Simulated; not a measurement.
## What GeCl2 (built on the sites of a database entry of GeI2) distorts into

Which phase does GeCl2 (built on the sites of a database entry of GeI2) fall into along its unstable mode, and how much energy does it gain?

Program: an electronic-structure code. Level of theory: DFT PBEsol, scalar-relativistic, plane waves, PAW. Results are calculated unless marked as measured.

The structure was built from a prototype and need not be the compound's stable phase.

**1. Starting point**

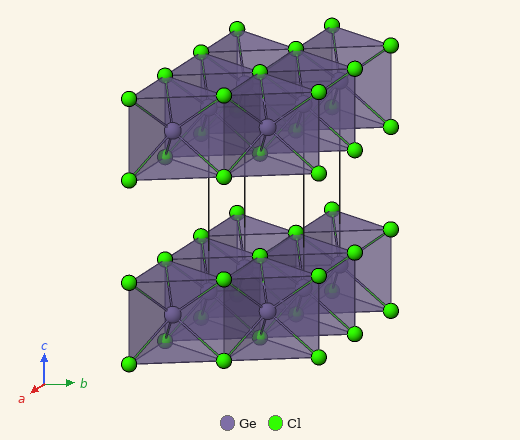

Start, viewed slightly off an axis; germanium purple, chlorine green. 2×1×1 cells are drawn. Some periodic images of atoms are drawn too.

**2. Response at finite wavevector**

The cell comes from relaxations at this level that are not shown. The mesh has a single point along some directions, so zone-edge points there are not solved. Linear response on a 3×3×1 q mesh gives force constants as far as a supercell of that size would, and the tensors from the zone-centre run are typed in so that the long-range dipole term is interpolated apart.

The input, input.yaml:

```yaml
crystal:
  lattice:
    - [3.7024191924, 3.0466e-06, 0.0]
    - [-1.8512122346, 3.2063875528, 0.0]
    - [0.0, 0.0, 7.3641441205]
  atoms:
    - { symbol: Ge, position: [0.0, 0.0, 0.0] }
    - { symbol: Cl, position: [0.3333333333, 0.6666666667, 0.2215511857] }
    - { symbol: Cl, position: [0.3333333333, 0.6666666667, 0.7784488143] }
kpoints:
  mp_grid: { grid: [6, 6, 4] }
hamiltonian:
  xc: pbesol
scf:
  occupations: { method: fixed }
output:
  eigenvalues: true
phonons:
  method: dfpt
  qmesh: [3, 3, 1]
  temperatures: { t_max: 1000, t_step: 50 }
  qpath:
    path:
      - [[0.0, 0.0, 0.0], [0.5, 0.0, 0.0], [0.33333333, 0.33333333, 0.0], [0.0, 0.0, 0.0], [0.0, 0.0, 0.5], [0.5, 0.0, 0.5], [0.33333333, 0.33333333, 0.5], [0.0, 0.0, 0.5]]
      - [[0.5, 0.0, 0.5], [0.5, 0.0, 0.0]]
      - [[0.33333333, 0.33333333, 0.5], [0.33333333, 0.33333333, 0.0]]
    npoints: 10
  non_analytic_term:
    high_frequency_dielectric_tensor: [[4.6112, 0.0, 0.0], [0.0, 4.6112, 0.0], [0.0, 0.0, 2.7411]]
    born_effective_charges:
      - { species: Ge, tensor: [[3.5502, 0.0, 0.0], [0.0, 3.5502, 0.0], [0.0, 0.0, 1.334]] }
      - { species: Cl, tensor: [[-1.7751, 0.0, 0.0], [0.0, -1.7751, 0.0], [0.0, 0.0, -0.667]] }
      - { species: Cl, tensor: [[-1.7751, 0.0, 0.0], [0.0, -1.7751, 0.0], [0.0, 0.0, -0.667]] }
    source: "zone-centre run at this cell"
```

Run with:

```console
> dft run input.yaml --threads 4 --pin off --max-ram 7168MiB --backend cpu --events-out ev --progress --plain --runs-dir out
```

Numbers of over 12 decimals in the logs are rounded to 6 here.

What it wrote:

```text
Warning: phonons: the dynamical matrix that this run interpolates holds no multipole term above the dipole-dipole one, and a site of this crystal is no centre of inversion, so its interpolated transverse optical and acoustic branches and sound speeds can stay off near Gamma, and the density of states and the thermodynamics with them. What a run solves at a wave vector of phonons.qpoints, Gamma apart, where the deck admits one, is free of this, and under fd what a larger phonons.supercell samples
Engine: dft, aarch64-unknown-linux-gnu
Pseudopotentials: kind: paw
Pseudopotential: Ge, paw, valence charge 14, recommended cutoff 420 eV (normal), Ge.paw
Pseudopotential: Cl, paw, valence charge 7, recommended cutoff 420 eV (normal), Cl.paw
Functional definition: PBEsol
  exchange = pbesol_x
  correlation = pbesol_c
Crystal: 3 atoms, lattice volume = 87.423 Å³
Basis set: ecut = 420 eV, 1741 PW (Γ), exchange–correlation on 50×50×100 points (8 copies of the dense FFT grid, shifted against one another)
Bands: 18, of which v1, the nominal top of the filled ones, is band 14 counted from 1 (13 counted from 0)
Symmetry: 12 space group operations
k-points: 21 of 144 (time reversal used)
Non-local potential: Ge, projectors of the file, l = 0: 2, l = 1: 2, l = 2: 3, l = 3: 1
Non-local potential: Cl, projectors of the file, l = 0: 2, l = 1: 2, l = 2: 2
PAW form: soft (Blöchl's): semilocal exchange-correlation on the pseudo side does not see the compensation charge
PAW frozen core: Ge, regenerated for the run's functional, and the local potential with it (the file was generated under x = pbe(κ = 0.804, μ = 0.219515), c = pbe(β = 0.066725))
PAW frozen core: Cl, regenerated for the run's functional, and the local potential with it (the file was generated under x = pbe(κ = 0.804, μ = 0.219515), c = pbe(β = 0.066725))
PAW one-centre angular grid: Ge, 590 points (default); XC on 64 Gauss nodes
PAW one-centre angular grid: Cl, 110 points (default); XC on 64 Gauss nodes
Initial density: superposition of atomic densities (neutral atoms: chi_scale 0, normalization atom), corrected by the library's trained network
Initial wavefunctions: pseudopotential atomic-orbital guess
Functional: x = pbesol(κ = 0.804, μ = 0.123457), c = pbesol(β = 0.046)
SCF iter   1: F=—  HF=-6377.035844 eV  |F-HF|=—  |Δ(HF+E_count)|=         —  Δρ=4.29e-3  dr2=2.35e-2  ethr=1.77e-3  ⟨swp⟩=4.4  Hψ=1597  notcnv=0  defer=26
preconditioner: auto → Resta (q_TF=auto, 2.257 Å⁻¹)  ε∞=3.7  [insulator: Δε(μ)=2.575 eV  Ē_g=10.345 eV  n_scr=22 (ndim 8)  ℏωp=16.8 eV  f_vac=0.219  ε∞_Penn≈3.7]
SCF iter   2: F=—  HF=-6377.028813 eV  |F-HF|=—  |Δ(HF+E_count)|=   7.03e-3  Δρ=1.57e-3  dr2=2.68e-3  ethr=8.39e-5  ⟨swp⟩=2.7  Hψ=734  notcnv=0  defer=38
SCF iter   3: F=—  HF=-6377.028208 eV  |F-HF|=—  |Δ(HF+E_count)|=   6.05e-4  Δρ=5.71e-4  dr2=4.66e-4  ethr=9.58e-6  ⟨swp⟩=2.9  Hψ=701  notcnv=0  defer=39
SCF iter   4: F=—  HF=-6377.028246 eV  |F-HF|=—  |Δ(HF+E_count)|=   3.81e-5  Δρ=2.20e-4  dr2=6.98e-5  ethr=1.66e-6  ⟨swp⟩=2.0  Hψ=708  notcnv=0  defer=38
SCF iter   5: F=—  HF=-6377.028247 eV  |F-HF|=—  |Δ(HF+E_count)|=   1.13e-6  Δρ=8.62e-5  dr2=1.09e-5  ethr=2.49e-7  ⟨swp⟩=2.0  Hψ=675  notcnv=0  defer=21
SCF iter   6: F=—  HF=-6377.028267 eV  |F-HF|=—  |Δ(HF+E_count)|=   2.01e-5  Δρ=1.95e-5  dr2=4.42e-7  ethr=3.89e-8  ⟨swp⟩=2.0  Hψ=514  notcnv=0  defer=21
SCF iter   7: F=—  HF=-6377.028267 eV  |F-HF|=—  |Δ(HF+E_count)|=   1.08e-7  Δρ=4.07e-6  dr2=1.88e-8  ethr=1.58e-9  ⟨swp⟩=2.0  Hψ=516  notcnv=0  defer=7
SCF iter   8: F=—  HF=-6377.028267 eV  |F-HF|=—  |Δ(HF+E_count)|=   9.25e-8  Δρ=7.21e-7  dr2=4.43e-10  ethr=6.72e-11  ⟨swp⟩=2.4  Hψ=620  notcnv=0  defer=13
SCF iter   9: F=—  HF=-6377.028267 eV  |F-HF|=—  |Δ(HF+E_count)|=   2.24e-9  Δρ=1.30e-7  dr2=1.49e-11  ethr=1.58e-12  ⟨swp⟩=2.2  Hψ=637  notcnv=0  defer=14
SCF iter  10: F=-6377.028267 eV  HF=-6377.028267 eV  |F-HF|=9.09e-13  |Δ(HF+E_count)|=  3.55e-11  Δρ=2.53e-8  dr2=8.94e-13  ethr=1.00e-12  ⟨swp⟩=8.5  Hψ=2001  notcnv=0
SCF 1 converged in 10 iterations: F = -6377.028267 eV  dr2 = 8.94e-13
  greatest PAW one-centre occupation: 0.999 electrons in one spin orbital (limit 2), on the Ge atom at site 0 (counted from 0), in its partial waves of l = 2
NSCF: frozen V_eff on 21 k-points
NSCF: frozen V_eff on 76 k-points
DFPT response loops at q = (0, 0, 0) (fractional): preconditioner auto → none (the input reference at scf.mixing.eps_inf says where Resta's filter doesn't serve); β = 0.50; Broyden in place of MSR1
NSCF: frozen V_eff on 288 k-points
DFPT response loops at q = (0, 0.333333, 0) (fractional): mixed as the last ones told, above
NSCF: frozen V_eff on 288 k-points
DFPT response loops at q = (0.333333, 0.333333, 0) (fractional): mixed as the last ones told, above
WARN: phonons: 4 modes above zero would be rigid motions if what is in doubt were free, and are counted in the zero-point energy, free energy, entropy and heat capacity. With what each adds to F at 1000 K, by the weight of its row in the mesh: 0.72 cm⁻¹ (-0.000 eV; rigid weight 1.000, of which rotation 0.000), 1.35 cm⁻¹ (-0.000 eV; rigid weight 1.000, of which rotation 0.000), 1.82 cm⁻¹ (-0.000 eV; rigid weight 1.000 [...]
SCF converged after 10 iterations
Free energy (F): -6377.028267 eV
Harris-Foulkes:  -6377.028267 eV  (|F-HF|=9.09e-13)
Internal energy: -6377.028267 eV  (E = F + TS)
E sigma→0 (E₀):  -6377.028267 eV
Fermi energy:    1.835491 eV
--- Per-component energies (eV) ---
  E_band       = -283.314696
  E_kinetic    = 428.500591
  E_local      = -4088.822639  (includes V_loc(G=0)·N_el)
  E_nonlocal   = 470.968486
  E_hartree    = 1751.709953
  E_xc         = -285.365080
  E_vxc        = -305.033092  (∫ρ·V_xc dr)
  E_paw        = -3254.182446  (= ΣΔE_a)
  E_vpaw       = -292.348427  (= ΣTr[D̂ρ^β])
  E_aug_tail   = 0.000505  (compensation charges beyond the density's cutoff)
  E_ewald      = -1400.912437
  E_core_change = 1.074800  (= ΣΔE_core)
  E_smearing   = -0.000000  (= −TS)
  E_closure    = 0.000000  (closes the sum)
  Σ components = -6377.028267   (vs F -6377.028267, Δ=0.00e0)
--- Band table (eV; the first three rows and the last of 21) ---
  k-point 0: bands = [... 10 lower, 0.1356, 0.6820, 0.6820, 1.0346, 5.3262, 6.1293, 6.1293, 9.1670]
  k-point 1: bands = [... 10 lower, 0.1426, 0.6729, 0.6729, 1.2173, 5.2140, 6.1340, 6.1340, 9.5165]
  k-point 2: bands = [... 10 lower, 0.1498, 0.6636, 0.6636, 1.3605, 5.1091, 6.1387, 6.1387, 9.9383]
  k-point 20: bands = [... 10 lower, -1.5765, -0.7207, 0.4727, 1.6502, 4.6091, 6.9811, 6.9964, 11.2987]
--- Phonons (Γ-DFPT): 4 representative perturbations + reference (Σ response iterations 14) ---
  ASR residual: 2.062e-4 → 0.000e0 eV/Å²; symmetrization residual: 3.394e-6 eV/Å²
  ASR residual per site (eV/Å²): 4.39e-5 2.06e-4 2.06e-4
  Γ frequencies (cm⁻¹): 0.00 0.00 0.00 82.32 82.32 103.29 103.29 231.67 266.12
--- Phonons (arbitrary-q DFPT): 3 irreducible q on the 3×3×1 mesh ---
  q = [0.0000, 0.0000, 0.0000] (star 1, of the zone-centre solve; hermiticity 6.31e-7, symmetrization 1.82e-7): -0.00 -0.00 -0.00 82.32 82.32 103.29 103.29 231.67 266.12
  q = [0.0000, 0.3333, 0.0000] (star 6, 6 solved perturbations in 651 linear systems a pass and spin channel, the states on 144 of 144 k-point pairs; hermiticity 7.57e-7, symmetrization 7.74e-7): -43.62 12.61 65.70 77.10 109.61 119.27 196.94 198.54 230.77
  q = [0.3333, 0.3333, 0.0000] (star 2, 4 solved perturbations in 316 linear systems a pass and spin channel, the states on 144 of 144 k-point pairs; hermiticity 1.88e-6, symmetrization 1.41e-6): -116.64 -40.35 58.62 114.79 127.31 150.67 172.72 179.64 220.91
  sum rule: each row above includes the acoustic sum rule's correction from the zone centre's row sums; it moved no ω² by more than (1.26 cm⁻¹)²
  mesh force constants: q→R imaginary residual 0.00e0; ASR residual 2.062e-4 → 0.000e0 eV/Å²; symmetrization residual 1.554e-15 eV/Å²
  interpolated dispersion: 94 rows × 9 modes
  density of states and harmonic sums: on the 21×21×9 q-mesh, interpolated from the force constants of a 3×3×1 supercell (with the dipole–dipole term of supplied tensors)
  largest difference from the sums on the solved wave vectors: F 1.08e-1 eV, S 1.23e-4 and C_V 2.37e-5 eV/K
  zero-point energy: 0.063181 eV/cell   skipped modes (ω ≤ 0): 386, of them read as no rigid motion or as one in doubt: 383 (1.619e0 modes/cell left out, lowest -116.64 cm⁻¹)   rigid motions above zero, counted: 4   left out of the sums: 1.80e-1 of the cell's modes: C_V's classical limit lies that fraction below 3 k_B per atom; for a crystal, a wire or a layer, F and S can be off by more, and a phonons.interpolated_qmesh denser along its periods is the remedy for the sampling
```

It took 53 s on 4 threads of Arm Neoverse V1, shared host; peak memory 0.82 GiB; 3.4 min of CPU time.

Numbers from this step:

| Property | Result |
| --- | --- |
| gap on the k-mesh | 2.638 eV |
| volume per atom | 29.14 Å³ |
| sum-rule residual before enforcement | 2.06e-4 eV/Å² |
| point group | -6m2 |
| highest optical mode at the zone centre (no LO-TO term) | 266.1 cm⁻¹ |
| lowest optical zone-centre mode | 82.32 cm⁻¹ |
| lowest mode on the q mesh (acoustic modes at Γ apart) | -116.6 cm⁻¹ |
| highest frequency at a solved wavevector (no LO-TO term at Γ) | 266.1 cm⁻¹ |

Frequencies (cm⁻¹) solved at each irreducible wavevector; negative means imaginary. Frequencies by wavevector, by row:

| q in reciprocal lattice units | star | mode 1 | mode 2 | mode 3 | mode 4 | mode 5 | mode 6 | mode 7 | mode 8 | mode 9 |
| --- | --- | --- | --- | --- | --- | --- | --- | --- | --- | --- |
| 0 0 0 | 1 | 0 | 0 | 0 | 82.3 | 82.3 | 103.3 | 103.3 | 231.7 | 266.1 |
| 0 0.3333 0 | 6 | -43.6 | 12.6 | 65.7 | 77.1 | 109.6 | 119.3 | 196.9 | 198.5 | 230.8 |
| 0.3333 0.3333 0 | 2 | -116.6 | -40.4 | 58.6 | 114.8 | 127.3 | 150.7 | 172.7 | 179.6 | 220.9 |

Symmetry leaves 3 wavevectors to solve. The lowest mode among them, the acoustic zeros apart, lies at q = (0.333, 0.333, 0) and is imaginary, 116.6i cm⁻¹, so the energy falls along it.

**3. The mode frozen in, largest atomic shift 0 Å**

The mode followed lies at q = (0.333, 0.333, 0) with frequency 116.6i cm⁻¹, the softest among the wavevectors solved. At small amplitude the distorted cell has space group no. 150 by a symmetry search on the positions. The undistorted cell that holds it gives the zero of energy on the same k mesh.

System of this step: GeCl2 (built on the sites of a database entry of GeI2). It takes space group P-6m2 (No. 187, hexagonal). The conventional cell has a = 3.702 Å, b = 3.702 Å, c = 7.364 Å, α = 90.00°, β = 90.00°, γ = 120.00°. Nearest to Ge lie 6 Cl at 2.69 Å. Nearest to Cl lie 3 Ge at 2.69 Å. Farther neighbours and most contacts between anions are not listed.

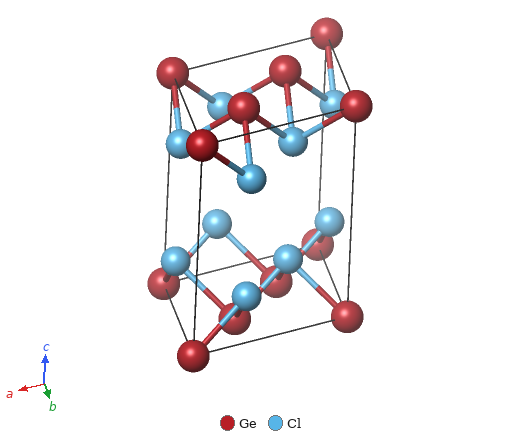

The cell of this step (germanium red, chlorine blue). Some periodic images of atoms are drawn too.

The input, input.yaml:

```yaml
crystal:
  lattice:
    - [5.2768e-06, -6.4127781522, 0.0]
    - [-5.5536261502, -3.2063936459, 0.0]
    - [0.0, 0.0, -7.3641441205]
  atoms:
    - { symbol: Ge, position: [0.0, 0.0, 0.0] }
    - { symbol: Ge, position: [0.6666666667, 0.6666666667, 0.0] }
    - { symbol: Ge, position: [0.3333333333, 0.3333333333, 0.0] }
    - { symbol: Cl, position: [0.3333333333, 0.6666666667, 0.7784488143] }
    - { symbol: Cl, position: [1.0, 0.3333333333, 0.7784488143] }
    - { symbol: Cl, position: [0.6666666667, 0.0, 0.7784488143] }
    - { symbol: Cl, position: [0.3333333333, 0.6666666667, 0.2215511857] }
    - { symbol: Cl, position: [1.0, 0.3333333333, 0.2215511857] }
    - { symbol: Cl, position: [0.6666666667, 0.0, 0.2215511857] }
kpoints:
  mp_grid: { grid: [6, 6, 4] }
hamiltonian:
  xc: pbesol
scf:
  occupations: { method: gaussian, width: 0.02 }
output:
  forces: true
  stress: true
  eigenvalues: true
```

What it wrote:

```text
[...]
Crystal: 9 atoms, lattice volume = 262.268 Å³
Basis set: ecut = 420 eV, 5173 PW (Γ), exchange–correlation on 90×90×100 points (8 copies of the dense FFT grid, shifted against one another)
Bands: 51, of which v1, the nominal top of the filled ones, is band 42 counted from 1 (41 counted from 0)
Symmetry: 36 space group operations
[...]
k-point 0: bands = [... 38 lower, 0.7575, 1.0345, 1.5811, 1.5811, 4.5148, 4.5148, 5.3262, 6.1293, ... 4 higher]
  k-point 1: bands = [... 38 lower, 0.6729, 1.2172, 1.6156, 1.6156, 4.5616, 4.5616, 5.2140, 6.1340, ... 4 higher]
  k-point 2: bands = [... 38 lower, 0.6636, 1.3604, 1.6501, 1.6501, 4.6091, 4.6091, 5.1091, 6.1386, ... 4 higher]
  k-point 20: bands = [... 38 lower, 0.3251, 1.5029, 1.5029, 1.5029, 4.8742, 4.8742, 4.8742, 6.3092, ... 4 higher]
[key lines of the parts left out:]
SCF converged after 8 iterations
Free energy (F): -19131.085039 eV
Fermi energy:    3.165591 eV
P = ⅓ Tr σ = 0.0002 GPa (0.002 kbar)
```

It took 5.6 s on 4 threads; peak memory 0.68 GiB; 21 s of CPU time.

Numbers from this step:

```yaml
pressure: 1.81e-4 GPa
gap_on_the_k_mesh: 2.617 eV
energy_from_the_undistorted_cell: 0 meV/atom
```

At this level the gap is 2.62 eV on the k-mesh of the self-consistent run, which can miss the band edges.

**4. The mode frozen in, largest atomic shift 0.22 Å**

The atoms are moved along the unstable eigenvector, the largest shift by 0.22 Å, with the cell fixed.

The input, input.yaml:

```yaml
crystal:
  lattice:
    - [5.2768e-06, -6.4127781522, 0.0]
    - [-5.5536261502, -3.2063936459, 0.0]
    - [0.0, 0.0, -7.3641441205]
  atoms:
    - { symbol: Ge, position: [0.0, 0.0, 0.0298739889] }
    - { symbol: Ge, position: [0.6666666667, 0.6666666667, -0.0298744832] }
    - { symbol: Ge, position: [0.3333333333, 0.3333333333, 4.943e-07] }
    - { symbol: Cl, position: [0.3669943922, 0.6498360901, 0.7784488679] }
    - { symbol: Cl, position: [0.9831704197, 0.3669943922, 0.7784487608] }
    - { symbol: Cl, position: [0.6498364092, -0.0168310928, 0.7784488143] }
    - { symbol: Cl, position: [0.2996722745, 0.6834972432, 0.2215512392] }
    - { symbol: Cl, position: [1.0168295803, 0.2996722745, 0.2215511321] }
    - { symbol: Cl, position: [0.6834969241, 0.0168310928, 0.2215511857] }
kpoints:
  mp_grid: { grid: [6, 6, 4] }
hamiltonian:
  xc: pbesol
scf:
  occupations: { method: gaussian, width: 0.02 }
output:
  forces: true
  stress: true
  eigenvalues: true
```

What it wrote:

```text
[...]
k-point 0: bands = [... 38 lower, 0.7204, 1.1456, 1.5706, 1.6404, 4.7317, 4.7317, 5.4432, 6.3955, ... 3 higher]
  k-point 1: bands = [... 38 lower, 0.6414, 1.3022, 1.6160, 1.6652, 4.7576, 4.7720, 5.3419, 6.3788, ... 3 higher]
  k-point 2: bands = [... 38 lower, 0.5777, 1.4226, 1.6735, 1.6844, 4.8003, 4.8003, 5.2461, 6.3917, ... 3 higher]
  k-point 23: bands = [... 38 lower, 0.3233, 1.4655, 1.6581, 1.6581, 4.9747, 4.9747, 5.2441, 6.1550, ... 3 higher]
[key lines of the parts left out:]
SCF converged after 8 iterations
Free energy (F): -19131.300918 eV
Fermi energy:    3.325411 eV
P = ⅓ Tr σ = 1.4098 GPa (14.098 kbar)
```

It took 6.5 s on 4 threads; peak memory 0.66 GiB.

This step gave:

```yaml
pressure: 1.410 GPa
gap_on_the_k_mesh: 2.731 eV
energy_from_the_undistorted_cell: -23.99 meV/atom
```

The energy, extrapolated to zero smearing, is -23.99 meV/atom against the undistorted cell.

The run ends at a pressure of 1.41 GPa, with forces up to 0.34 eV/Å.

**5. Energy along the mode, all amplitudes (two of the runs are shown above)**

An imaginary frequency means negative curvature, so the energy should fall and then rise again as anharmonic terms take over.

Numbers from this step:

* depth at the lowest point sampled: 23.99 meV/atom
* largest atomic shift at that point: 0.22 Å

The energy from the parent by largest atomic shift:

| largest atomic shift (Å) | energy from the parent (meV/atom) |
| --- | --- |
| 0.000 | 0 |
| 0.040 | -1.31 |
| 0.080 | -5.02 |
| 0.140 | -13.6 |
| 0.220 | -24.0 |
| 0.320 | -14.9 |
| 0.450 | 93.0 |

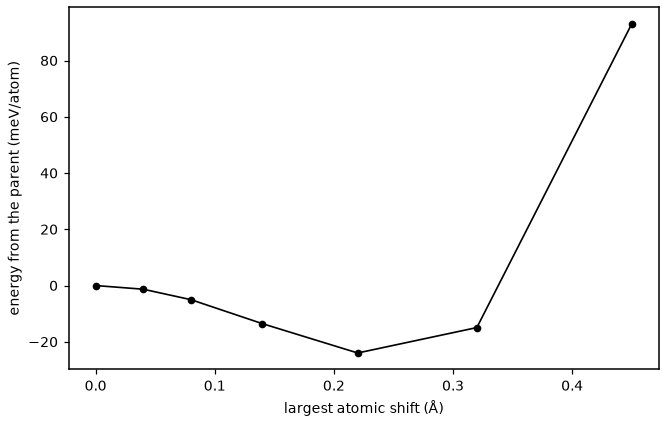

Energy from the parent, plotted against largest atomic shift.

Displacement at unit largest shift by atom:

| atom | x (Å) | y (Å) | z (Å) | size |
| --- | --- | --- | --- | --- |
| Ge1 | 0.00 | 0.00 | -1.00 | 1.00 |
| Ge2 | 0.00 | 0.00 | 1.00 | 1.00 |
| Ge3 | 0.00 | 0.00 | 0.00 | 0.00 |
| Cl4 | 0.42 | -0.74 | 0.00 | 0.85 |
| Cl5 | -0.85 | 0.00 | 0.00 | 0.85 |
| Cl6 | 0.42 | 0.74 | 0.00 | 0.85 |
| Cl7 | -0.42 | 0.74 | 0.00 | 0.85 |
| Cl8 | 0.85 | 0.00 | 0.00 | 0.85 |
| Cl9 | -0.42 | -0.74 | 0.00 | 0.85 |

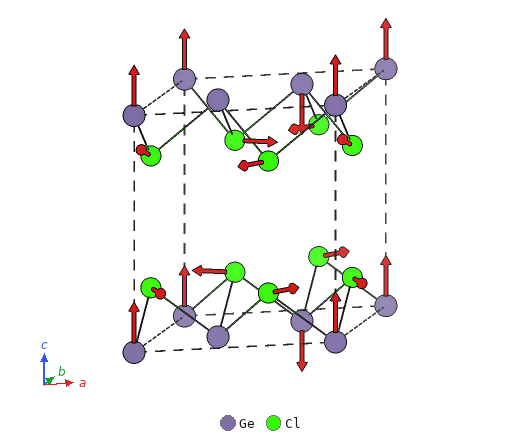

Displacement at unit largest shift as arrows, the longest 1 Å. Some periodic images of atoms are drawn too.

The lowest of the steps tried is at 0.22 Å, 24.0 meV/atom below the parent; the bottom of the well need not coincide with a step.

(Continued in part 2 of 2.)

[Logs are printed without paths, hosts, clocks, repeated set-up lines and the standing remarks that a program may print on its own settings, such as how far it seeks lower states.]

[Hosts, paths, dates, database ids (printed as entryN), source tags and the programs' standing remarks are cut or masked in the printed files.]
